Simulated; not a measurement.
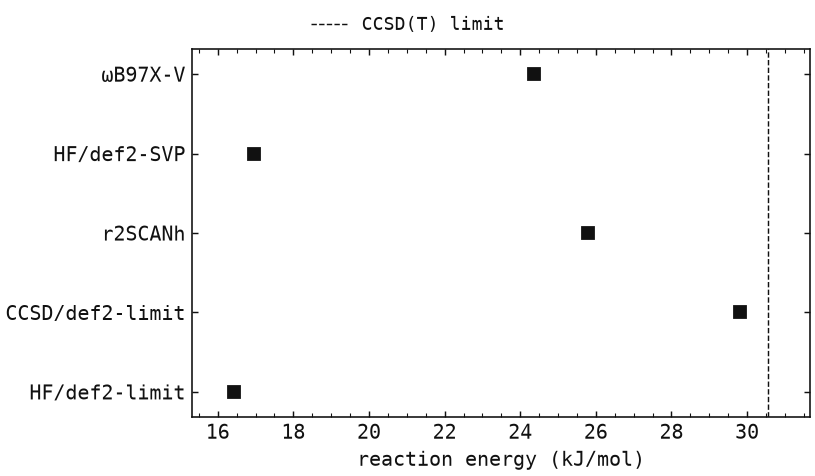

Electronic reaction energy of C₄H₉Cl (CCCCCl) + CHF₃O (OC(F)(F)F) → C₃H₅F₃O (CCOC(F)(F)F) + C₂H₅Cl (CCCl) (SMILES in brackets) at several levels (functionals in def2-TZVPP unless a basis is named), isolated molecules at PBE0-D4 triple-zeta geometries, minima by their frequencies, no zero-point or thermal terms. The line is frozen-core CCSD(T) at the basis limit (MP2 extrapolated from triple and quadruple zeta, plus CCSD(T) less MP2 in a smaller set). No dispersion term is added to r2SCANh. The distance of HF/def2-SVP to the limit includes basis error.

Q: Which level comes closest to the line (CCSD(T) limit), and which misses most?

A: Closest CCSD/def2-limit (29.8 kJ/mol), against 30.5 kJ/mol; farthest HF/def2-limit (16.4 kJ/mol).

Q: Give the values.

A:
| level | kJ/mol | less CCSD(T) limit |
| --- | --- | --- |
| ωB97X-V | 24.4 | −6.2 |
| HF/def2-SVP | 17.0 | −13.6 |
| r2SCANh | 25.8 | −4.8 |
| CCSD/def2-limit | 29.8 | −0.7 |
| HF/def2-limit | 16.4 | −14.1 |
| CCSD(T) limit | 30.5 | 0.0 |

Note: one conformer of each flexible molecule.
